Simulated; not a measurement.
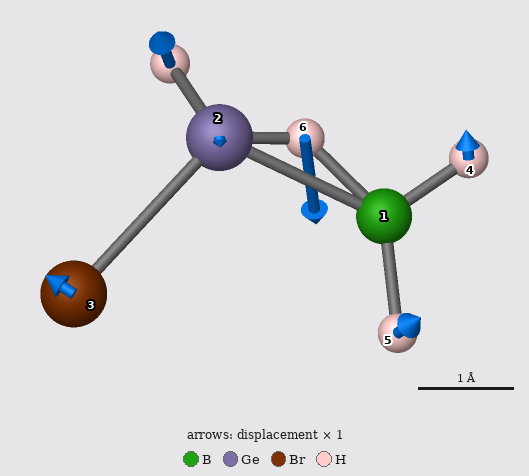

This is a relaxation of BGeH$_{4}$Br. The starting structure is drawn; blue arrows show the displacements, at their true length. The two geometries are superimposed by the best rigid fit.

The picture is a ball-and-stick view, seen at a tilt.

The run was meant to prepare an end point of a later path (hydrogen shift) calculation, from a guessed geometry; whether the relaxed structure still is that end point isn't judged here.

Computed with RKS B3LYP/def2-SVP.

Input
```yaml
crystal:
  periodic: [false, false, false]
  atoms:
    - { symbol: B, position_ang: [-0.9969, -0.1486, -0.6758] }
    - { symbol: Ge, position_ang: [0.6094, -0.1119, 0.4611] }
    - { symbol: Br, position_ang: [1.5649, 2.001, 0.3953] }
    - { symbol: H, position_ang: [-1.6187, -1.075, -0.7973] }
    - { symbol: H, position_ang: [-1.3657, 0.8742, -1.2713] }
    - { symbol: H, position_ang: [-0.08947, -0.56798, -0.06786] }
    - { symbol: H, position_ang: [1.6401, -1.1592, -0.0771] }
basis:
  gaussian: { orbitals: def2-SVP }
hamiltonian:
  xc: b3lyp
relax:
  f_tol: 0.02
  max_steps: 50
```

Launched with:
```bash
dft run input.yaml --threads 2 --pin off --max-ram 3072MiB --backend cpu --events-out ev --progress --plain --runs-dir out
```

Q: Which element moves most?

A: Hydrogen: up to 1.38 Å, against 0.37 Å for bromine.

Q: Describe the change and its energy.

A: After 13 accepted moves (14 points after the start) the energy has fallen by 949.9 kJ/mol. Largest force component: 27 eV/Å at the start, 0.0071 eV/Å at the end. The line search rejected the trial step at point 10 of the run, counted from 0. The largest move after the best rigid fit is that of H6, 1.38 Å. Largest moves by element: H 1.38 Å, Br 0.37 Å, Ge 0.11 Å, B 0.09 Å. Some distances before and after: Ge2–H6 0.988 → 1.970 Å, B1–H6 1.170 → 1.293 Å, B1–H4 1.122 → 1.206 Å, B1–H5 1.240 → 1.201 Å. Among the angles between lasting bonds that change: Ge2–B1–H6 22.1° → 69.6°, H5–B1–H6 140.9° → 112.8°, B1–Ge2–H7 109.0° → 123.8°. The run took 33 s on 2 threads of Arm Neoverse V2, with other jobs on the host, peak memory 0.23 GiB.
